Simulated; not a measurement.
# NaLi5: one candidate of a structure search

Aim: relax a trial structure of NaLi5 and see where it ends, then test the end with a random kick.

Computed with an electronic-structure code (DFT PBE, scalar-relativistic, plane waves, PAW, unless a step's input says otherwise).

**1. Starting point**

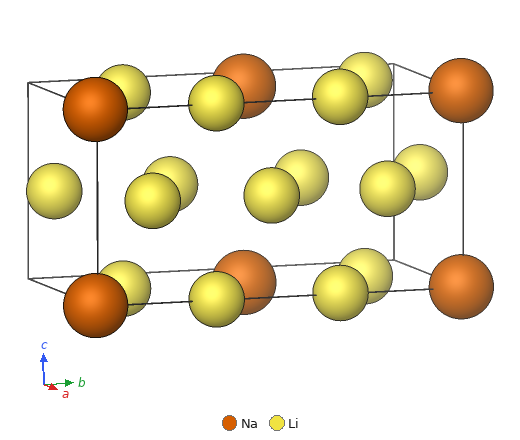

The starting structure, seen slightly off an axis (sodium orange, lithium yellow). Atoms on the faces are drawn again on the opposite ones. The cell drawn here is the conventional one.

Coordinates:

```
Na Li
1.0
     2.65964   -5.04765    0.00000
     2.65964    5.04765    0.00000
    -0.02580    0.00000    5.14487
Na Li
1 5
Direct
  0.02860 0.02860 0.00027
  0.69690 0.35825 0.00020
  0.35825 0.69690 0.00020
  0.96798 0.32596 0.50021
  0.32596 0.96798 0.50021
  0.62391 0.62391 0.50017
```

The start is the relaxed end of an invented cell (made as: species swapped into a database cell of EuAg5 (P6/mmm, No. 191)), taken up again for a closer look.

**2. The guess as it stands, on a coarse mesh**

File input.yaml:

```yaml
crystal:
  lattice:
    - [2.6596391, -5.0476534, 0.0]
    - [2.6596391, 5.0476534, 0.0]
    - [-0.0258025, 0.0, 5.1448711]
  atoms:
    - { symbol: Na, position: [0.028604, 0.028604, 0.000269] }
    - { symbol: Li, position: [0.696897, 0.358252, 0.000199] }
    - { symbol: Li, position: [0.358252, 0.696897, 0.000199] }
    - { symbol: Li, position: [0.967975, 0.325961, 0.50021] }
    - { symbol: Li, position: [0.325961, 0.967975, 0.50021] }
    - { symbol: Li, position: [0.623905, 0.623905, 0.500174] }
basis:
  ecutwfc: 420
kpoints:
  mp_grid: { grid: [4, 4, 4] }
hamiltonian:
  xc: pbe
scf:
  occupations: { method: gaussian, width: 0.1 }
  lower_state_search: "off"
output:
  forces: true
  stress: true
  eigenvalues: true
```

Started as:

```console
dft run input.yaml --threads 4 --pin off --max-ram 8192MiB --backend cpu --events-out ev --progress --plain --runs-dir out
```

Output (excerpt; [...] marks lines left out):

```text
Warning: RAYON_NUM_THREADS=4 ignored (pool sized by the plan → 4); use --threads N
[...]
Pseudopotentials: kind: paw
Pseudopotential: Na, paw, valence charge 9, recommended cutoff 420 eV (normal), Na.paw
Pseudopotential: Li, paw, valence charge 3, recommended cutoff 420 eV (normal), Li.paw
Functional definition: PBE
[...]
Crystal: 6 atoms, lattice volume = 138.139 Å³
Basis set: ecut = 420 eV, 2697 PW (Γ), exchange–correlation on 80×80×72 points (8 copies of the dense FFT grid, shifted against one another)
Bands: 18, of which v1, the nominal top of the filled ones, is band 12 counted from 1 (11 counted from 0)
Symmetry: 2 space group operations
Space group: Cm (ITA 8), of the structure as read, at distance tolerance 5.2e-5 Å
[...]
--- Forces (eV/Å), atoms counted from 1 ---
  atom   1  Na     0.00091820    -0.00000000    -0.00016452
  atom   2  Li    -0.00123896    -0.00561770     0.00059393
  atom   3  Li    -0.00123896     0.00561770     0.00059393
  atom   4  Li     0.00090058     0.00373969     0.00004178
  atom   5  Li     0.00090058    -0.00373969     0.00004178
  atom   6  Li    -0.00024184     0.00000000    -0.00110695
[...]
--- Stress (GPa, compression-positive) ---
        0.031218      -0.000000      -0.033744
       -0.000000      -0.251041       0.000000
       -0.033744       0.000000       0.238576
  P = ⅓ Tr σ = 0.0063 GPa (0.063 kbar)
--- Band table (eV; the first three rows and the last of 24) ---
  k-point 0: bands = ["-51.1765", "-45.5361", "-45.5299", "-45.5008", "-45.4932", "-45.4897", "-23.1058", "-23.1039", "-23.1024", "-2.3060", "1.4270", "2.3318", "2.3388", "2.6038", "3.1670", "3.6524", "3.7621", "3.8518"]
[...]
```

It took 1 s on 4 threads of Arm Neoverse V2, shared host; peak memory 0.36 GiB.

The probe gives pressure 0.0 GPa, largest force 0.01 eV/Å, gap on this mesh none (metal). The relaxation goes to the converged mesh at once.

**3. Final relaxation**

input.yaml, as its differences from that of step 2:

```diff
@@ -15,3 +15,3 @@
 kpoints:
-  mp_grid: { grid: [4, 4, 4] }
+  mp_grid: { grid: [8, 8, 8] }
 hamiltonian:
@@ -20,3 +20,2 @@
   occupations: { method: gaussian, width: 0.1 }
-  lower_state_search: "off"
 output:
@@ -25 +24,10 @@
   eigenvalues: true
+  write_density: true
+  write_potential: true
+  elf: true
+  volumetric_format: npy
+relax:
+  adjacent_minimum: "off"
+  f_tol: 0.01
+  max_steps: 80
+  cell: { stress_tol: 0.05 }
```

Started as:

```console
dft run input.yaml --threads 4 --pin off --max-ram 8192MiB --backend cpu --events-out ev --progress --plain --runs-dir out
```

Output:

```text
Warning: RAYON_NUM_THREADS=4 ignored (pool sized by the plan → 4); use --threads N
Engine: dft, aarch64-unknown-linux-gnu
Pseudopotentials: kind: paw
Pseudopotential: Na, paw, valence charge 9, recommended cutoff 420 eV (normal), Na.paw
Pseudopotential: Li, paw, valence charge 3, recommended cutoff 420 eV (normal), Li.paw
Functional definition: PBE
  parameter kappa = 0.804
  parameter beta = 0.06672455060314922
  exchange = pbe_x(kappa = kappa, mu = beta*pi^2/3)
  correlation = pbe_c(beta = beta)
Crystal: 6 atoms, lattice volume = 138.139 Å³
Basis set: ecut = 420 eV, 2697 PW (Γ), exchange–correlation on 80×80×72 points (8 copies of the dense FFT grid, shifted against one another)
Bands: 18, of which v1, the nominal top of the filled ones, is band 12 counted from 1 (11 counted from 0)
Symmetry: 2 space group operations
Space group: Cm (ITA 8), of the structure as read, at distance tolerance 5.2e-5 Å
k-points: 150 of 512 (time reversal used)
Non-local potential: Na, projectors of the file, l = 0: 3, l = 1: 2, l = 2: 1
Non-local potential: Li, projectors of the file, l = 0: 3, l = 1: 2, l = 2: 1
PAW form: soft (Blöchl's): semilocal exchange-correlation on the pseudo side does not see the compensation charge
PAW one-centre angular grid: Na, 110 points (default); XC on 64 Gauss nodes
PAW one-centre angular grid: Li, 110 points (default); XC on 64 Gauss nodes
Initial density: superposition of atomic densities (neutral atoms: chi_scale 0, normalization atom), corrected by the library's trained network
Initial wavefunctions: pseudopotential atomic-orbital guess
Functional: x = pbe(κ = 0.804, μ = 0.2195149727645171), c = pbe(β = 0.06672455060314922)
SCF iter   1: F=—  HF=-2509.664955 eV  |F-HF|=—  |Δ(HF+E_count)|=         —  Δρ=8.30e-4  dr2=2.43e-3  ethr=1.77e-3  ⟨swp⟩=4.4  Hψ=11336  notcnv=0
preconditioner: auto → Kerker (q_TF=auto, 2.038 Å⁻¹)  [metal: Δε(μ)=0.007 eV  Ē_g=3.751 eV  σ=0.100 eV  W_gap=0.04  n_scr=20 (ndim 8)  ℏωp=7.7 eV  f_vac=0.000  D(μ)=2.77/eV (n_scr^D=20)]
SCF iter   2: F=—  HF=-2509.663840 eV  |F-HF|=—  |Δ(HF+E_count)|=   1.12e-3  Δρ=5.51e-4  dr2=1.20e-3  ethr=1.01e-5  ⟨swp⟩=2.1  Hψ=5232  notcnv=0
SCF iter   3: F=—  HF=-2509.663625 eV  |F-HF|=—  |Δ(HF+E_count)|=   2.15e-4  Δρ=2.69e-4  dr2=9.59e-5  ethr=5.01e-6  ⟨swp⟩=2.0  Hψ=3177  notcnv=0
SCF iter   4: F=—  HF=-2509.663561 eV  |F-HF|=—  |Δ(HF+E_count)|=   6.37e-5  Δρ=5.75e-5  dr2=5.25e-6  ethr=3.99e-7  ⟨swp⟩=2.0  Hψ=3912  notcnv=0
SCF iter   5: F=—  HF=-2509.663555 eV  |F-HF|=—  |Δ(HF+E_count)|=   5.36e-6  Δρ=3.31e-5  dr2=7.65e-7  ethr=2.19e-8  ⟨swp⟩=2.0  Hψ=4157  notcnv=0
SCF iter   6: F=-2509.663555 eV  HF=-2509.663555 eV  |F-HF|=2.38e-8  |Δ(HF+E_count)|=   5.68e-7  Δρ=2.87e-6  dr2=4.01e-8  ethr=4.17e-10  ⟨swp⟩=9.0  Hψ=15564  notcnv=0
SCF 1 converged in 6 iterations: F = -2509.663555 eV  dr2 = 4.01e-8
relax step   1: F+E_penalty+E_count = -2509.66355485 eV  Δ(F+E_penalty+E_count) = +0.000e0 eV  max|allowed force component| = 1.485e-3 eV/Å  Δτ_max = 0.0000 Å  P = -0.006 GPa  Ω = 138.139 Å³  (6 SCF iters, dr2 threshold 1.00e-7 eV, accepted)
Initial density: handed on by an earlier stage of this run
Initial wavefunctions: pseudopotential atomic-orbital guess (no wavefunctions were taken with the density)
iter 1 solved again at ethr=1.39e-8 eV; its pass at ethr=3.10e-3 eV (dr2=3.34e-6 eV) is discarded
SCF iter   1: F=—  HF=-2509.663571 eV  |F-HF|=—  |Δ(HF+E_count)|=         —  Δρ=3.01e-6  dr2=3.98e-8  ethr=1.39e-8  ⟨swp⟩=3.1  Hψ=19399  notcnv=0
preconditioner: auto → Kerker (q_TF=auto, 2.038 Å⁻¹)  [metal: Δε(μ)=0.007 eV  Ē_g=3.750 eV  σ=0.100 eV  W_gap=0.04  n_scr=20 (ndim 8)  ℏωp=7.7 eV  f_vac=0.000  D(μ)=2.76/eV (n_scr^D=20)]
SCF iter   2: F=—  HF=-2509.663555 eV  |F-HF|=—  |Δ(HF+E_count)|=   1.61e-5  Δρ=2.05e-6  dr2=2.16e-8  ethr=1.66e-10  ⟨swp⟩=2.0  Hψ=4408  notcnv=0
SCF iter   3: F=—  HF=-2509.663555 eV  |F-HF|=—  |Δ(HF+E_count)|=   7.52e-9  Δρ=7.99e-7  dr2=1.18e-9  ethr=8.99e-11  ⟨swp⟩=2.0  Hψ=3127  notcnv=0
SCF iter   4: F=—  HF=-2509.663555 eV  |F-HF|=—  |Δ(HF+E_count)|=  2.96e-10  Δρ=4.04e-7  dr2=2.21e-10  ethr=4.90e-12  ⟨swp⟩=2.0  Hψ=3145  notcnv=0
SCF iter   5: F=-2509.663555 eV  HF=-2509.663555 eV  |F-HF|=6.37e-12  |Δ(HF+E_count)|=  3.88e-10  Δρ=1.51e-7  dr2=4.89e-11  ethr=1.00e-12  ⟨swp⟩=5.2  Hψ=9602  notcnv=0
SCF 2 converged in 5 iterations: F = -2509.663555 eV  dr2 = 4.89e-11
relax step   2: F+E_penalty+E_count = -2509.66355486 eV  Δ(F+E_penalty+E_count) = -1.057e-8 eV  max|allowed force component| = 1.484e-3 eV/Å  Δτ_max = 0.0000 Å  P = -0.006 GPa  Ω = 138.139 Å³  stress off target by 1.71e-2 GPa  SCF on the basis re-selected at this cell (its energy is not comparable with the rows above)  (5 SCF iters)
basis re-selected at this cell: Δ(F+E_penalty+E_count) = -1.057e-8 eV, ΔP = -0.000 GPa vs the last step (what re-selecting the basis moved, of the pressure what is left beyond the Pulay correction that the steps carried, after the strain that the cell walked since its last selection, with what the two solves' SCF thresholds leave and, on support functions, any second-order correction that the steps lacked; it is no measure of the basis error at this ecutwfc). This SCF's stress stands 1.71e-2 GPa from its target on what of the cell is left free (relax.cell.stress_tol is 5.00e-2 GPa) and its largest allowed force component is 1.48e-3 eV/Å (relax.f_tol is 1.00e-2 eV/Å): within both
SCF converged after 5 iterations
Free energy (F): -2509.663555 eV
Harris-Foulkes:  -2509.663555 eV  (|F-HF|=6.37e-12)
Internal energy: -2509.649751 eV  (E = F + TS)
E sigma→0 (E₀):  -2509.656653 eV
Entropy (-TS):   -0.013804 eV (-2.301 meV/atom)
Fermi energy:    1.242369 eV
--- Per-component energies (eV) ---
  E_band       = -696.891517
  E_kinetic    = 225.627097
  E_local      = -2190.873068  (includes V_loc(G=0)·N_el)
  E_nonlocal   = -51.040216
  E_hartree    = 768.083342
  E_xc         = -88.494951
  E_vxc        = -113.820824  (∫ρ·V_xc dr)
  E_paw        = -368.138175  (= ΣΔE_a)
  E_vpaw       = -102.951224  (= ΣTr[D̂ρ^β])
  E_aug_tail   = 0.000021  (compensation charges beyond the density's cutoff)
  E_ewald      = -804.813801
  E_smearing   = -0.013804  (= −TS)
  E_closure    = -0.000000  (closes the sum)
  Σ components = -2509.663555   (vs F -2509.663555, Δ=0.00e0)
--- Forces (eV/Å), atoms counted from 1 ---
  atom   1  Na     0.00055934    -0.00000000    -0.00044130
  atom   2  Li    -0.00148408     0.00004533    -0.00006702
  atom   3  Li    -0.00148408    -0.00004533    -0.00006702
  atom   4  Li     0.00055715    -0.00047517     0.00066424
  atom   5  Li     0.00055715     0.00047517     0.00066424
  atom   6  Li     0.00129452     0.00000000    -0.00075316
  max |Σ_I F_I| component: 2.54e-8 eV/Å
--- Stress (GPa, compression-positive) ---
       -0.014998      -0.000000       0.007321
       -0.000000      -0.010105       0.000000
        0.007321       0.000000       0.008016
  P = ⅓ Tr σ = -0.0057 GPa (-0.057 kbar)
--- Band table (eV; the first three rows and the last of 150) ---
  k-point 0: bands = ["-51.1694", "-45.5451", "-45.5390", "-45.5017", "-45.4944", "-45.4852", "-23.0983", "-23.0971", "-23.0958", "-2.3060", "1.4270", "2.3314", "2.3376", "2.6035", "3.1687", "3.6539", "3.7601", "3.8515"]
  k-point 1: bands = ["-51.1694", "-45.5450", "-45.5390", "-45.5018", "-45.4944", "-45.4852", "-23.0983", "-23.0972", "-23.0958", "-2.2339", "0.9923", "2.3919", "2.4155", "2.6356", "3.2301", "3.6879", "3.7229", "4.3886"]
  k-point 2: bands = ["-51.1694", "-45.5448", "-45.5390", "-45.5020", "-45.4944", "-45.4852", "-23.0983", "-23.0973", "-23.0957", "-2.0182", "0.2195", "2.5594", "2.6148", "2.7573", "3.4064", "3.6233", "3.6419", "5.4072"]
  k-point 149: bands = ["-51.1694", "-45.5437", "-45.5397", "-45.5012", "-45.4950", "-45.4858", "-23.0983", "-23.0976", "-23.0959", "-0.0552", "-0.0270", "0.0600", "0.1479", "2.2744", "2.5427", "4.3579", "4.4663", "7.7525"]
--- Relaxed structure (1 steps of the walk, 1 accepted, 1 SCFs on fresh bases) ---
  F+E_penalty+E_count = -2509.66355486 eV   max|allowed force component| = 1.484e-3 eV/Å   (the final SCF, on the basis selected at the relaxed cell)
  cell:  # Å, volume = 138.1391 Å³
    - [2.6596391, -5.0476534, 0.0]
    - [2.6596391, 5.0476534, 0.0]
    - [-0.0258025, 0.0, 5.1448711]
  atoms:
    - { symbol: Na, position: [0.028603999999999997, 0.028603999999999997, 0.0002689999999999999] }
    - { symbol: Li, position: [0.696897, 0.358252, 0.00019899999999999999] }
    - { symbol: Li, position: [0.358252, 0.696897, 0.00019899999999999999] }
    - { symbol: Li, position: [0.967975, 0.325961, 0.50021] }
    - { symbol: Li, position: [0.325961, 0.967975, 0.50021] }
    - { symbol: Li, position: [0.623905, 0.623905, 0.5001739999999999] }
```

It took 15 s on 4 threads of Arm Neoverse V2, shared host; peak memory 0.66 GiB.

Step by step:

| step | E - E(step 1) (eV/cell) | largest force component (eV/Å) | pressure (GPa) | volume (Å³) |
| --- | --- | --- | --- | --- |
| 1 | 0.0000 | 0.0015 | -0.01 | 138.14 |
| 2 | 0.0000 | 0.0015 | -0.01 | 138.14 |

Step 1 is the start. Step 2 repeats the geometry before it on a plane-wave basis chosen anew for that cell, so its energy need not be comparable with the rows above.

Lengths and angles in the start's conventional setting:

|  | before | after | change |
| --- | --- | --- | --- |
| a (Å) | 5.319 | 5.319 | 0.0 % |
| b (Å) | 10.095 | 10.095 | 0.0 % |
| c (Å) | 5.145 | 5.145 | 0.0 % |
| volume (Å³/atom) | 23.02 | 23.02 | 0.0 % |
| shortest distance (Å) | 3.021 | 3.021 | 0.0 % |
| space group (0.01 Å) | Cm | Cm | same |

The run keeps the 2 symmetry operations of the start, so it could not have lowered the symmetry.

Axes a, b and c in the maps are those of this run's conventional cell (a, b, c = 5.319, 10.095, 5.145 Å).

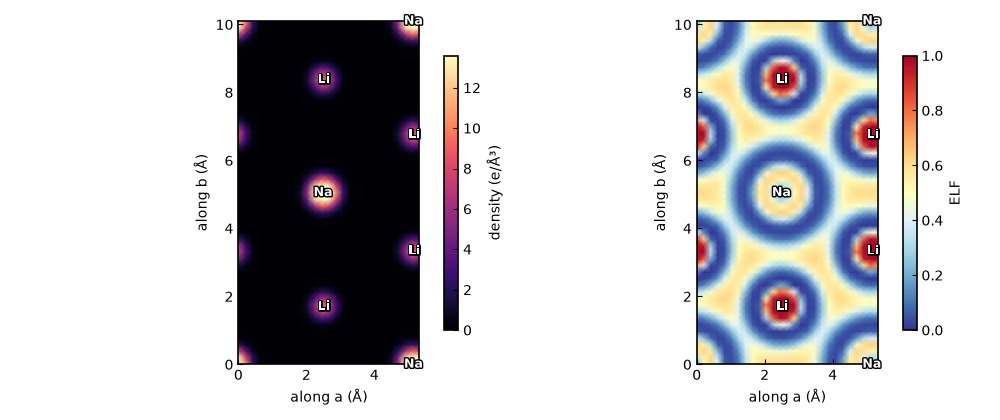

Density (left) and ELF (right) in a lattice plane of the grid's cell (edges 5.32 and 10.10 Å, at 1.000 of the third edge), which holds Na and Li. Only atoms in the plane are labelled; the density scale stops at 13.59 e/Å³. Both are smooth fields of the valence electrons: close to the nuclei they are not physical.

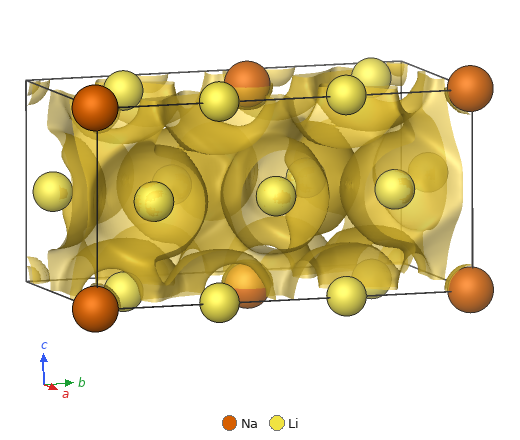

Surface of ELF = 0.56, drawn in one cell.

Outside the cores ELF peaks at 0.69 between the atoms, 1.8 Å from Li; 0.62 beside Li, off the lines to its neighbours, 1.7 Å from Li.

**4. Reference for the kick test**

File input.yaml:

```yaml
crystal:
  lattice:
    - [5.3192782, 0.0, 0.0]
    - [2.6596391, -5.0476534, 0.0]
    - [0.051605, 0.0, -10.2897422]
  atoms:
    - { symbol: Na, position: [0.028604, 1.0, 0.9998655] }
    - { symbol: Na, position: [0.028604, 1.0, 0.4998655] }
    - { symbol: Li, position: [0.358252, 0.338645, 0.9999005] }
    - { symbol: Li, position: [0.358252, 0.338645, 0.4999005] }
    - { symbol: Li, position: [0.696897, 0.661355, 0.9999005] }
    - { symbol: Li, position: [0.696897, 0.661355, 0.4999005] }
    - { symbol: Li, position: [0.325961, 0.642014, 0.749895] }
    - { symbol: Li, position: [0.325961, 0.642014, 0.249895] }
    - { symbol: Li, position: [0.967975, 0.357986, 0.749895] }
    - { symbol: Li, position: [0.967975, 0.357986, 0.249895] }
    - { symbol: Li, position: [0.623905, 0.0, 0.749913] }
    - { symbol: Li, position: [0.623905, 0.0, 0.249913] }
basis:
  ecutwfc: 420
kpoints:
  mp_grid: { grid: [6, 6, 2] }
hamiltonian:
  xc: pbe
scf:
  occupations: { method: gaussian, width: 0.2 }
  lower_state_search: "off"
output:
  forces: true
  stress: true
  eigenvalues: true
```

Started as:

```console
dft run input.yaml --threads 4 --pin off --max-ram 8192MiB --backend cpu --events-out ev --progress --plain --runs-dir out
```

Output (excerpt; [...] marks lines left out):

```text
Warning: RAYON_NUM_THREADS=4 ignored (pool sized by the plan → 4); use --threads N
[...]
Pseudopotentials: kind: paw
Pseudopotential: Na, paw, valence charge 9, recommended cutoff 420 eV (normal), Na.paw
Pseudopotential: Li, paw, valence charge 3, recommended cutoff 420 eV (normal), Li.paw
Functional definition: PBE
[...]
Crystal: 12 atoms, lattice volume = 276.278 Å³
[...]
  atom   5  Li    -0.00278715     0.00595478    -0.00036242
  atom   6  Li    -0.00278715     0.00595478    -0.00036242
  atom   7  Li     0.00003961    -0.00045285     0.00089576
  atom   8  Li     0.00003961    -0.00045285     0.00089576
[...]
--- Stress (GPa, compression-positive) ---
        0.188483      -0.000000       0.005790
       -0.000000      -0.279238       0.000000
        0.005790       0.000000       0.129289
  P = ⅓ Tr σ = 0.0128 GPa (0.128 kbar)
--- Band table (eV; the first three rows and the last of 26) ---
[...]
```

Wall time 3.9 s (4 threads of Arm Neoverse V2, shared host); peak memory 0.64 GiB.

The cell holds 12 atoms, 2 times the relaxed one.

(Part 1 of 3 ends here.)
